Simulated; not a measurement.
# How the lattice of MoSeS takes up heat

A single layer of MoSeS with a hexagonal cell, 3.2 Å from its lowest to its highest nuclei, a = 3.203 Å in the plane. The phonons behind the curve were computed with PBEsol by density-functional perturbation theory on 6 × 6 × 1 wavevectors (a plane-wave cutoff of 420 eV and 12 × 12 × 1 k-points).

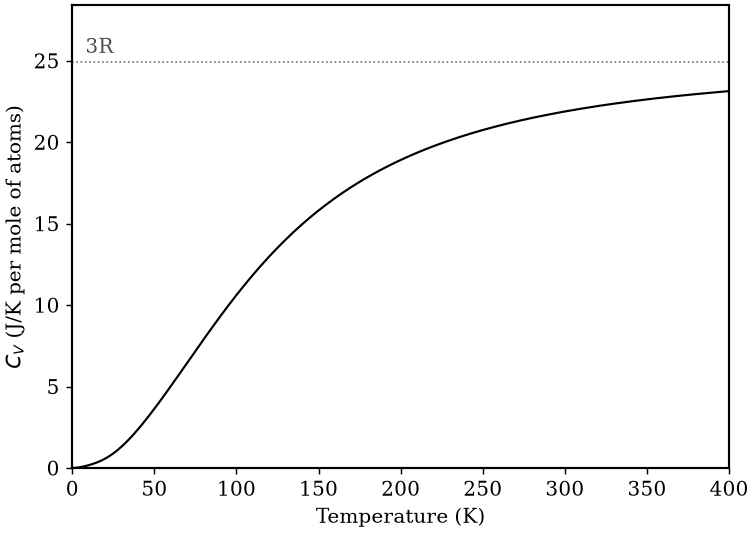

At 300 K the heat capacity is 21.9 J/K per mole of atoms, 88 % of the classical 3R = 24.9. Half of 3R is reached at 115 K and 90 % at 336 K. The highest phonon frequency is 442 cm⁻¹, which corresponds to 636 K: far below that temperature the stiffest modes are hardly excited. The calculation is harmonic and at constant volume, so a measured heat capacity at constant pressure lies somewhat higher at high temperature.

Run time: 7.1 min on 8 threads of Arm Neoverse V1, shared host (DFPT phonons, PBEsol, MoSeS, 3 atoms, k-mesh 12×12×1, cutoff 420 eV, q-mesh 6×6×1).
